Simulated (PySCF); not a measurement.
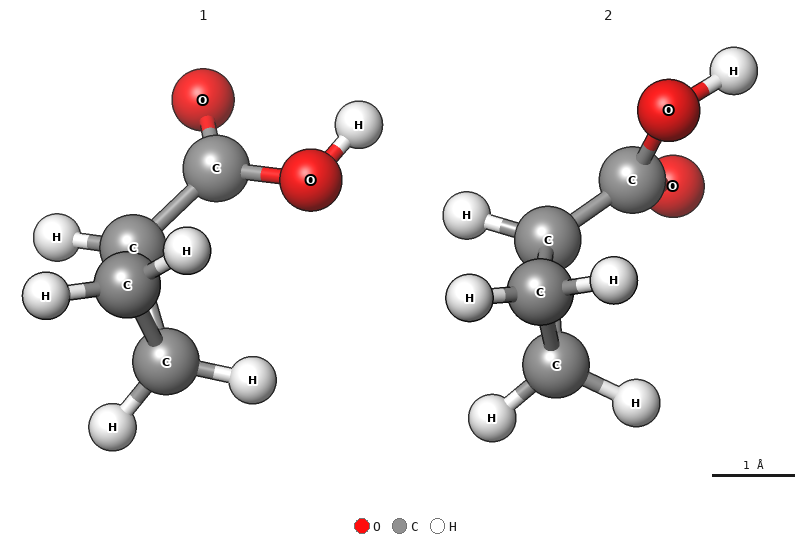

Two geometries of C4H6O2, drawn at one scale. One is the start of a relaxation, the other its converged end. Style: ball-and-stick. Shown from a free direction.

The calculation used PBE0-D3(BJ)/def2-SVP geometry optimisation, gas phase in PySCF. 

> Which one is relaxed?

Structure 1 is the relaxed one. The start comes from MMFF94s. Its atoms were then displaced at random by about 0.03 Å. An O atom moves most after the best rigid fit: 1.39 Å. Largest moves by element: O 1.39 Å, H 0.77 Å, C 0.21 Å. Some distances before and after: C–C 1.356 → 1.480 Å, C–O 1.318 → 1.203 Å, H–O 1.070 → 0.969 Å, C–C 1.569 → 1.511 Å. Among the angles between lasting bonds that change: C–C–H 125.8° → 116.5°, C–C–H 111.0° → 118.2°, C–C–H 112.2° → 118.1°. Among other motions, torsion angles change about C–C by about 75°. After 18 geometry steps the energy has fallen by 1.503 eV.

Run time: the PBE0-D3(BJ)/def2-SVP geometry optimisation behind this (12 atoms in its input) took 69 s of wall time on one thread of Arm Neoverse V2, with a peak memory of 0.47 GiB. The host was shared with other jobs, which can slow a run.
